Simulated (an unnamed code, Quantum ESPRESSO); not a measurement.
# Work function of Ca(100), 5 layers, one monolayer of In on top sites, part 3 of 9

Wanted: work functions and the surface dipole of Ca(100), 5 layers, one monolayer of In on top sites at several levels, with their cost.

Quantum ESPRESSO 7.5; plane-wave DFT, PBE, GBRV ultrasoft pseudopotentials; geometry and cross-check by the unnamed code with PAW datasets.

So far. Step 4 (Electrostatic potential): The vacuum is flat to 1.6 meV/Å, so its level is well defined. Inside the slab the curve depends on the local part of the pseudopotentials; only the vacuum level has a meaning of its own. Step 5 (Macroscopic average): Where the running mean is not flat inside, average.x's window, rounded to the grid, doesn't match the spacings there.

## (6) Density by pp.x

plot_num = 0 writes the valence density.

rho.in reads:

```
&inputpp
  prefix = 'scf'
  outdir = './out'
  filplot = 'rho.dat'
  plot_num = 0
/
```

On the command line:

```
OMP_NUM_THREADS=1 mpirun -n 4 pp.x -in rho.in > rho.out
```

The program printed:

```text
[banner, memory and clock lines left out]
Program POST-PROC v.7.5 starts

          URL

     ./out/scf.save/

     IMPORTANT: XC functional enforced from input :
     Exchange-correlation= PBE
                           (   1   4   3   4   0   0   0)
     Any further DFT definition will be discarded
     Please, verify this is what you really want

     negative rho (up, down):  4.319E-05 0.000E+00

     Adding external electric field

     Computed dipole along edir(3) :
        Dipole               -0.1441 Ry au,         -0.3663 Debye
        Dipole field         -0.0006 Ry au,

        Potential amp.        0.0625 Ry
        Total length         54.7144 bohr

     Calling punch_plot, plot_num =   0
     Writing data to file  rho.dat
     Message from routine chdens:
     namelist plot not found or invalid, exiting
```

Numbers from this step:

* electrons by integration: 63.00 e

The valence density, planar mean oscillates, so the rows of the table below give means over windows of 2.79 Å about each position, cut where the curve ends. Its maxima inside the range that stand out by 2 % of the span (Å: e/Å³): 8.3: 0.509, 11.1: 0.509, 13.9: 0.510, 16.6: 0.509, 19.3: 0.504, 22.7: 0.743. Its minima: 9.7: 0.0555, 12.5: 0.0535, 15.3: 0.0559, 18.0: 0.0578, 20.8: 0.0379.

Mean over planes. The valence density, planar mean by z; means over each step:

```tsv
z (Å)	valence density, planar mean (e/Å³)
1.40	2.7e-6
4.19	6.0e-4
6.98	0.127
9.77	0.231
12.56	0.230
15.35	0.240
18.14	0.239
20.93	0.154
23.72	0.229
26.51	4.5e-4
29.30	1.5e-6
```

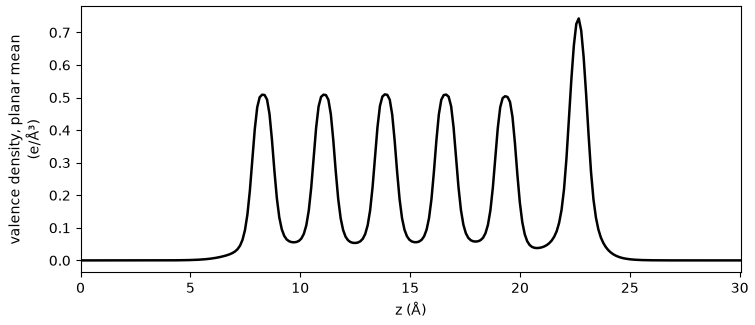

Valence density, planar mean against z.

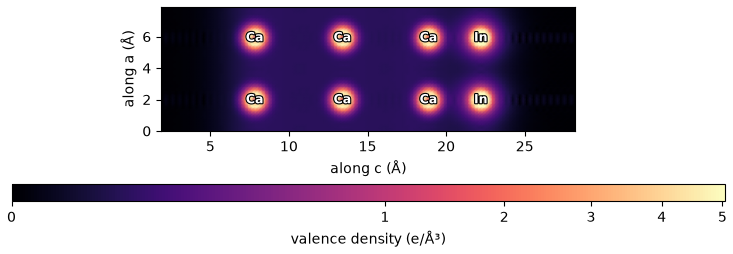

Valence density in the ca plane at fractional y = 0.000, with atoms of Ca and In within 0.2 Å of it. It is the smooth field of the valence electrons, not physical close to the nuclei. The map starts off the cell's origin, so that atoms lie inside it. The colour scale is stretched toward low values. The far vacuum is left out of the map.

The density integrates to 63.000 electrons, as the 63 of the input ask.

## (7) Projected density of states

projwfc.x splits the states by atom and orbital; the spilling says how much the atomic basis misses.

pdos.in reads:

```
&projwfc
  prefix = 'scf'
  outdir = './out'
  filpdos = 'pdos'
  Emin = -6.67
  Emax = 5.33
  DeltaE = 0.1
  ngauss = 0
  degauss = 0.01
/
```

On the command line:

```
OMP_NUM_THREADS=1 mpirun -n 4 projwfc.x -in pdos.in > pdos.out
```

The program printed:

```text
[banner, memory and clock lines left out]
Program PROJWFC v.7.5 starts

          URL

     ./out/scf.save/

     IMPORTANT: XC functional enforced from input :
     Exchange-correlation= PBE
                           (   1   4   3   4   0   0   0)
     Any further DFT definition will be discarded
     Please, verify this is what you really want

     negative rho (up, down):  4.319E-05 0.000E+00

     Adding external electric field

     Computed dipole along edir(3) :
        Dipole               -0.1441 Ry au,         -0.3663 Debye
        Dipole field         -0.0006 Ry au,

        Potential amp.        0.0625 Ry
        Total length         54.7144 bohr

     Gaussian broadening (read from input): ngauss,degauss=   0    0.010000

     Calling projwave ....
     one sub-group per band group will be used

     linear algebra parallelized on   4 procs

  Problem Sizes
  natomwfc =           59
  nx       =           30
  nbnd     =           38
  nkstot   =           34
  npwx     =         3471
  nkb      =          108

     Atomic states used for projection
     (read from pseudopotential files):

     state #   1: atom   1 (Ca ), wfc  1 (l=0 m= 1)
     state #   2: atom   1 (Ca ), wfc  2 (l=1 m= 1)
     state #   3: atom   1 (Ca ), wfc  2 (l=1 m= 2)
     state #   4: atom   1 (Ca ), wfc  2 (l=1 m= 3)
     state #   5: atom   1 (Ca ), wfc  3 (l=0 m= 1)
     state #   6: atom   1 (Ca ), wfc  4 (l=2 m= 1)
     state #   7: atom   1 (Ca ), wfc  4 (l=2 m= 2)
     state #   8: atom   1 (Ca ), wfc  4 (l=2 m= 3)
     state #   9: atom   1 (Ca ), wfc  4 (l=2 m= 4)
     state #  10: atom   1 (Ca ), wfc  4 (l=2 m= 5)
     state #  11: atom   2 (Ca ), wfc  1 (l=0 m= 1)
     state #  12: atom   2 (Ca ), wfc  2 (l=1 m= 1)
     state #  13: atom   2 (Ca ), wfc  2 (l=1 m= 2)
     state #  14: atom   2 (Ca ), wfc  2 (l=1 m= 3)
     state #  15: atom   2 (Ca ), wfc  3 (l=0 m= 1)
     state #  16: atom   2 (Ca ), wfc  4 (l=2 m= 1)
     state #  17: atom   2 (Ca ), wfc  4 (l=2 m= 2)
     state #  18: atom   2 (Ca ), wfc  4 (l=2 m= 3)
     state #  19: atom   2 (Ca ), wfc  4 (l=2 m= 4)
     state #  20: atom   2 (Ca ), wfc  4 (l=2 m= 5)
     state #  21: atom   3 (Ca ), wfc  1 (l=0 m= 1)
     state #  22: atom   3 (Ca ), wfc  2 (l=1 m= 1)
     state #  23: atom   3 (Ca ), wfc  2 (l=1 m= 2)
     state #  24: atom   3 (Ca ), wfc  2 (l=1 m= 3)
     state #  25: atom   3 (Ca ), wfc  3 (l=0 m= 1)
     state #  26: atom   3 (Ca ), wfc  4 (l=2 m= 1)
     state #  27: atom   3 (Ca ), wfc  4 (l=2 m= 2)
     state #  28: atom   3 (Ca ), wfc  4 (l=2 m= 3)
     state #  29: atom   3 (Ca ), wfc  4 (l=2 m= 4)
     state #  30: atom   3 (Ca ), wfc  4 (l=2 m= 5)
     state #  31: atom   4 (Ca ), wfc  1 (l=0 m= 1)
     state #  32: atom   4 (Ca ), wfc  2 (l=1 m= 1)
     state #  33: atom   4 (Ca ), wfc  2 (l=1 m= 2)
     state #  34: atom   4 (Ca ), wfc  2 (l=1 m= 3)
     state #  35: atom   4 (Ca ), wfc  3 (l=0 m= 1)
     state #  36: atom   4 (Ca ), wfc  4 (l=2 m= 1)
     state #  37: atom   4 (Ca ), wfc  4 (l=2 m= 2)
     state #  38: atom   4 (Ca ), wfc  4 (l=2 m= 3)
     state #  39: atom   4 (Ca ), wfc  4 (l=2 m= 4)
     state #  40: atom   4 (Ca ), wfc  4 (l=2 m= 5)
     state #  41: atom   5 (Ca ), wfc  1 (l=0 m= 1)
     state #  42: atom   5 (Ca ), wfc  2 (l=1 m= 1)
     state #  43: atom   5 (Ca ), wfc  2 (l=1 m= 2)
     state #  44: atom   5 (Ca ), wfc  2 (l=1 m= 3)
     state #  45: atom   5 (Ca ), wfc  3 (l=0 m= 1)
     state #  46: atom   5 (Ca ), wfc  4 (l=2 m= 1)
     state #  47: atom   5 (Ca ), wfc  4 (l=2 m= 2)
     state #  48: atom   5 (Ca ), wfc  4 (l=2 m= 3)
     state #  49: atom   5 (Ca ), wfc  4 (l=2 m= 4)
     state #  50: atom   5 (Ca ), wfc  4 (l=2 m= 5)
     state #  51: atom   6 (In ), wfc  1 (l=2 m= 1)
     state #  52: atom   6 (In ), wfc  1 (l=2 m= 2)
     state #  53: atom   6 (In ), wfc  1 (l=2 m= 3)
     state #  54: atom   6 (In ), wfc  1 (l=2 m= 4)
     state #  55: atom   6 (In ), wfc  1 (l=2 m= 5)
     state #  56: atom   6 (In ), wfc  2 (l=0 m= 1)
     state #  57: atom   6 (In ), wfc  3 (l=1 m= 1)
     state #  58: atom   6 (In ), wfc  3 (l=1 m= 2)
     state #  59: atom   6 (In ), wfc  3 (l=1 m= 3)

[... projections of each state ...]
Lowdin Charges:

     Atom #   1: total charge =   9.7801, s =  3.1970,
     Atom #   1: total charge =   9.7801, p =  5.9919, pz=  1.9975, px=  1.9972, py=  1.9972,
     Atom #   1: total charge =   9.7801, d =  0.5912, dz2=  0.1091, dxz=  0.0763, dyz=  0.0763, dx2-y2=  0.1272, dxy=  0.2022,
     Atom #   2: total charge =   9.8832, s =  3.0816,
     Atom #   2: total charge =   9.8832, p =  5.9898, pz=  1.9967, px=  1.9966, py=  1.9966,
     Atom #   2: total charge =   9.8832, d =  0.8118, dz2=  0.2001, dxz=  0.1365, dyz=  0.1365, dx2-y2=  0.1355, dxy=  0.2032,
     Atom #   3: total charge =   9.8564, s =  3.0747,
     Atom #   3: total charge =   9.8564, p =  5.9895, pz=  1.9964, px=  1.9965, py=  1.9965,
     Atom #   3: total charge =   9.8564, d =  0.7922, dz2=  0.2003, dxz=  0.1281, dyz=  0.1281, dx2-y2=  0.1371, dxy=  0.1985,
     Atom #   4: total charge =   9.8767, s =  3.0651,
     Atom #   4: total charge =   9.8767, p =  5.9892, pz=  1.9964, px=  1.9964, py=  1.9964,
     Atom #   4: total charge =   9.8767, d =  0.8223, dz2=  0.1904, dxz=  0.1459, dyz=  0.1459, dx2-y2=  0.1390, dxy=  0.2012,
     Atom #   5: total charge =   9.7983, s =  3.0663,
     Atom #   5: total charge =   9.7983, p =  5.9889, pz=  1.9950, px=  1.9969, py=  1.9969,
     Atom #   5: total charge =   9.7983, d =  0.7431, dz2=  0.1864, dxz=  0.1409, dyz=  0.1409, dx2-y2=  0.1189, dxy=  0.1559,
     Atom #   6: total charge =  12.9957, s =  1.7793,
     Atom #   6: total charge =  12.9957, p =  1.2224, pz=  0.3658, px=  0.4283, py=  0.4283,
     Atom #   6: total charge =  12.9957, d =  9.9940, dz2=  1.9979, dxz=  1.9989, dyz=  1.9989, dx2-y2=  1.9987, dxy=  1.9995,
     Spilling Parameter:   0.0129
```

Numbers from this step:

| Property | Result |
| --- | --- |
| spilling of the projection | 0.0129 |

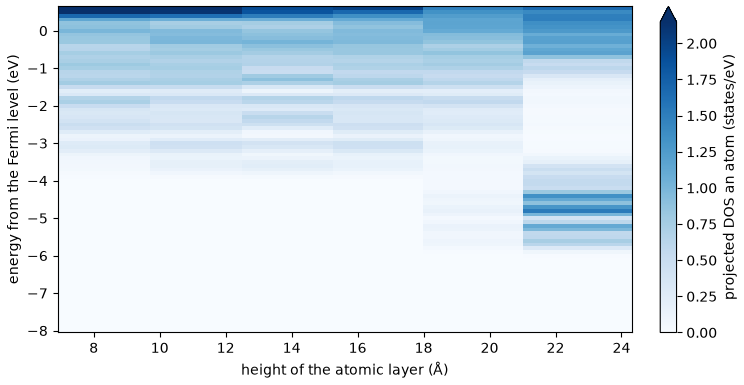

Projected DOS an atom over height of the atomic layer and energy from the Fermi level. Columns are the atomic layers from the bottom up.

The atomic orbitals miss 1.3 % of the occupied states; for empty states the projections can miss much more.

## (8) SCF with pw.x, with startingpot = atomic

A first try, with the settings that serve most slabs.

esm.try.in reads:

```
&control
  prefix = 'esm'
  outdir = './out'
  pseudo_dir = './pseudo'
  calculation = 'scf'
  tprnfor = .true.
/
&system
  ibrav = 0
  nat = 6
  ntyp = 2
  ecutwfc = 40
  ecutrho = 200
  occupations = 'smearing'
  smearing = 'mv'
  degauss = 0.02
  assume_isolated = 'esm'
  esm_bc = 'bc1'
/
&electrons
  conv_thr = 1e-07
  mixing_beta = 0.4
  electron_maxstep = 120
  mixing_mode = 'local-TF'
/
ATOMIC_SPECIES
  Ca  40.0780  ca_pbe_v1.uspp.F.UPF
  In  114.8180  in_pbe_v1.4.uspp.F.UPF
CELL_PARAMETERS angstrom
  3.94565583900000 0.00000000000000 0.00000000000000
  0.00000000000000 3.94565583900000 0.00000000000000
  0.00000000000000 0.00000000000000 30.16000000000000
ATOMIC_POSITIONS crystal
  Ca  0.000000000000 0.000000000000 -0.237984706696
  Ca  0.500000000000 0.500000000000 -0.145478075396
  Ca  0.000000000000 0.000000000000 -0.052971444096
  Ca  0.500000000000 0.500000000000 0.037659195176
  Ca  0.000000000000 0.000000000000 0.128602284317
  In  0.000000000000 0.000000000000 0.237984706696
K_POINTS automatic
  8 8 1 0 0 0
```

On the command line:

```
OMP_NUM_THREADS=1 mpirun -n 4 pw.x -nk 4 -in esm.try.in > esm.try.out
```

The program printed:

```text
[banner, memory and clock lines left out]
Program PWSCF v.7.5 starts

          URL

     Message from routine setup:
     using ibrav=0 with symmetry is DISCOURAGED, use correct ibrav instead

     G-vector sticks info

     bravais-lattice index     =            0
     lattice parameter (alat)  =       7.4562  a.u.
     unit-cell volume          =    3168.5921 (a.u.)^3
     number of atoms/cell      =            6
     number of atomic types    =            2
     number of electrons       =        63.00
     number of Kohn-Sham states=           38
     kinetic-energy cutoff     =      40.0000  Ry
     charge density cutoff     =     200.0000  Ry
     scf convergence threshold =      1.0E-07
     mixing beta               =       0.4000
     number of iterations used =            8  local-TF  mixing
     Exchange-correlation=  SLA  PW   PBX  PBC
                           (   1   4   3   4   0   0   0)

     Effective Screening Medium Method
     Boundary Conditions: Vacuum-Slab-Vacuum
     total charge in unit cell        =   0.0000
     grid points for fit at edges     =        4

     celldm(1)=   7.456209  celldm(2)=   0.000000  celldm(3)=   0.000000
     celldm(4)=   0.000000  celldm(5)=   0.000000  celldm(6)=   0.000000

     crystal axes: (cart. coord. in units of alat)
               a(1) = (   1.000000   0.000000   0.000000 )
               a(2) = (   0.000000   1.000000   0.000000 )
               a(3) = (   0.000000   0.000000   7.643850 )

     reciprocal axes: (cart. coord. in units 2 pi/alat)
               b(1) = (  1.000000  0.000000  0.000000 )
               b(2) = (  0.000000  1.000000  0.000000 )
               b(3) = (  0.000000  0.000000  0.130824 )

     PseudoPot. # 1 for Ca read from file:
     ./pseudo/ca_pbe_v1.uspp.F.UPF
     Pseudo is Ultrasoft + core correction, Zval = 10.0
     Generated by new atomic code, or converted to UPF format
     Using radial grid of  845 points,  6 beta functions with:
                l(1) =   0
                l(2) =   0
                l(3) =   1
                l(4) =   1
                l(5) =   2
                l(6) =   2
     Q(r) pseudized with  8 coefficients,  rinner =    1.500   1.500   1.500
                                                       1.500   1.500

     PseudoPot. # 2 for In read from file:
     ./pseudo/in_pbe_v1.4.uspp.F.UPF
     Pseudo is Ultrasoft + core correction, Zval = 13.0
     Generated by new atomic code, or converted to UPF format
     Using radial grid of  889 points,  6 beta functions with:
                l(1) =   0
                l(2) =   0
                l(3) =   1
                l(4) =   1
                l(5) =   2
                l(6) =   2
     Q(r) pseudized with  6 coefficients,  rinner =    1.400   1.400   1.400
                                                       1.400   1.400

[...]
Davidson diagonalization with overlap
     ethr =  1.00E-02,  avg # of iterations =  2.3

     negative rho (up, down):  1.625E-01 0.000E+00

     total energy              =    -534.90746752 Ry
     estimated scf accuracy    <     829.85736740 Ry

     iteration #113     ecut=    40.00 Ry     beta= 0.40
     Davidson diagonalization with overlap
     ethr =  1.00E-02,  avg # of iterations =  1.0

     negative rho (up, down):  2.334E-03 0.000E+00

     total energy              =    -515.34425935 Ry
     estimated scf accuracy    <     643.81367027 Ry

     iteration #114     ecut=    40.00 Ry     beta= 0.40
     Davidson diagonalization with overlap
     ethr =  1.00E-02,  avg # of iterations =  1.4

     negative rho (up, down):  3.624E-02 0.000E+00

     total energy              =    -537.28094164 Ry
     estimated scf accuracy    <     635.03752469 Ry

     iteration #115     ecut=    40.00 Ry     beta= 0.40
     Davidson diagonalization with overlap
     ethr =  1.00E-02,  avg # of iterations =  1.0

     negative rho (up, down):  7.270E-03 0.000E+00

     total energy              =    -522.43268396 Ry
     estimated scf accuracy    <     687.17504423 Ry

     iteration #116     ecut=    40.00 Ry     beta= 0.40
     Davidson diagonalization with overlap
     ethr =  1.00E-02,  avg # of iterations =  2.0

     negative rho (up, down):  7.649E-03 0.000E+00

     total energy              =    -493.91403124 Ry
     estimated scf accuracy    <     610.33304518 Ry

     iteration #117     ecut=    40.00 Ry     beta= 0.40
     Davidson diagonalization with overlap
     c_bands:  2 eigenvalues not converged
     ethr =  1.00E-02,  avg # of iterations = 12.7

     negative rho (up, down):  1.431E+00 0.000E+00

     total energy              =    -544.77886569 Ry
     estimated scf accuracy    <     427.18035554 Ry

     iteration #118     ecut=    40.00 Ry     beta= 0.40
     Davidson diagonalization with overlap
     c_bands:  4 eigenvalues not converged
     ethr =  1.00E-02,  avg # of iterations =  9.9

     negative rho (up, down):  1.944E+00 0.000E+00

     total energy              =    -558.00900334 Ry
     estimated scf accuracy    <     763.39533319 Ry

     iteration #119     ecut=    40.00 Ry     beta= 0.40
     Davidson diagonalization with overlap
     ethr =  1.00E-02,  avg # of iterations =  1.5

     negative rho (up, down):  1.699E+00 0.000E+00

     total energy              =    -542.21026688 Ry
     estimated scf accuracy    <     751.50748080 Ry

     iteration #120     ecut=    40.00 Ry     beta= 0.40
     Davidson diagonalization with overlap
     ethr =  1.00E-02,  avg # of iterations =  9.2

     negative rho (up, down):  1.109E+00 0.000E+00

     total energy              =    -478.83033668 Ry
     estimated scf accuracy    <     697.50786684 Ry

     End of self-consistent calculation

     convergence NOT achieved after 120 iterations: stopping

     XML data file, charge density

Note: The following floating-point exceptions are signalling: IEEE_DIVIDE_BY_ZERO IEEE_OVERFLOW_FLAG IEEE_UNDERFLOW_FLAG
Note: The following floating-point exceptions are signalling: IEEE_DIVIDE_BY_ZERO IEEE_OVERFLOW_FLAG IEEE_UNDERFLOW_FLAG
Note: The following floating-point exceptions are signalling: IEEE_DIVIDE_BY_ZERO IEEE_OVERFLOW_FLAG IEEE_UNDERFLOW_FLAG
Note: The following floating-point exceptions are signalling: IEEE_DIVIDE_BY_ZERO IEEE_OVERFLOW_FLAG IEEE_UNDERFLOW_FLAG
```

The run ended without convergence. The estimated SCF accuracy went from 3.45e+03 Ry in the first cycle kept to 45.8 Ry at best and 698 Ry in the last.

From atomic densities this run did not converge under open boundaries; a start from the density of a periodic run is one way round.

[end of part 3 of 9]

[Logs are printed without paths, hosts, clocks, repeated set-up lines and the standing remarks that a program may print on its own settings, such as how far it seeks lower states.]

[Hosts, paths, dates, database ids (printed as entryN), source tags and the programs' standing remarks are cut or masked in the printed files.]

[Maps of the electrostatic potential energy from the unnamed code leave out the sawtooth potential of an applied field or a dipole correction, so their vacuum need not be flat; planar profiles and work functions include it.]
